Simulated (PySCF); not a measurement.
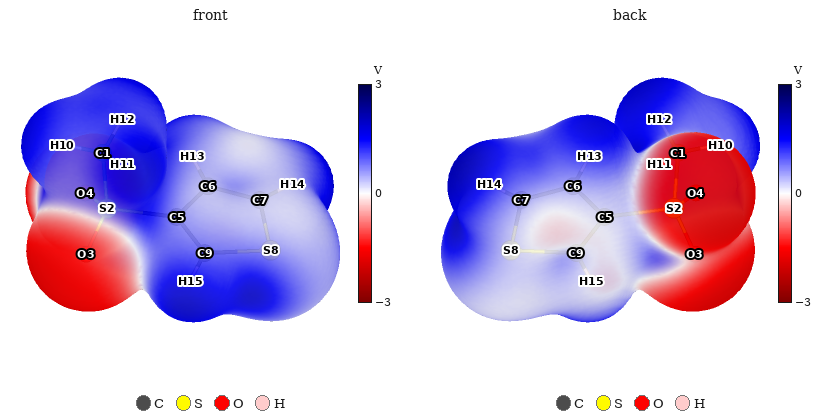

Figure. C5H6O2S2 (SMILES CS(=O)(=O)c1ccsc1). The molecular electrostatic potential painted on the density surface at 0.004 e/bohr³, seen from the front and from behind; the colour scale runs from red (negative) to blue (positive).

Geometry: GFN2-xTB.

All numbers below come from PBE0/def2-SVPD, SCF density, gas phase (PySCF 2.14.0).

Input

```
{"job": {"kind": "uv", "xc": "PBE0", "basis": "def2-SVPD", "nstates": 6, "ntriplets": 2}, "charge": 0, "multiplicity": 1}
C     -2.105984     0.665176     0.278313
S     -1.224925    -0.786507    -0.367070
O     -1.591572    -1.931565     0.418464
O     -1.413069    -0.840210    -1.789628
C      0.479593    -0.392756    -0.027960
C      1.262573     0.454370    -0.843756
C      2.516523     0.613958    -0.350937
S      2.754616    -0.269665     1.107591
C      1.146069    -0.859221     1.058149
H     -3.164648     0.510493     0.111164
H     -1.894090     0.740907     1.336850
H     -1.759990     1.538555    -0.258939
H      0.894726     0.892723    -1.752380
H      3.322489     1.194498    -0.753137
H      0.773274    -1.522766     1.811365
```

Run with:

```sh
OMP_NUM_THREADS=1 python probes_run.py task.json out
```

Q: Where is the surface potential most negative and most positive?

A: The most negative region (about −1.9 V) lies over O3 and O4, the most positive (about +2.0 V) over H14.

Q: How polar is the molecule by this calculation?

A: Its dipole moment is 4.91 D.

The TDDFT PBE0/def2-SVPD run behind this (15 atoms in its input) took 58 s on one thread of Arm Neoverse V1, with a peak memory of 1 GiB. The host was shared with other jobs.
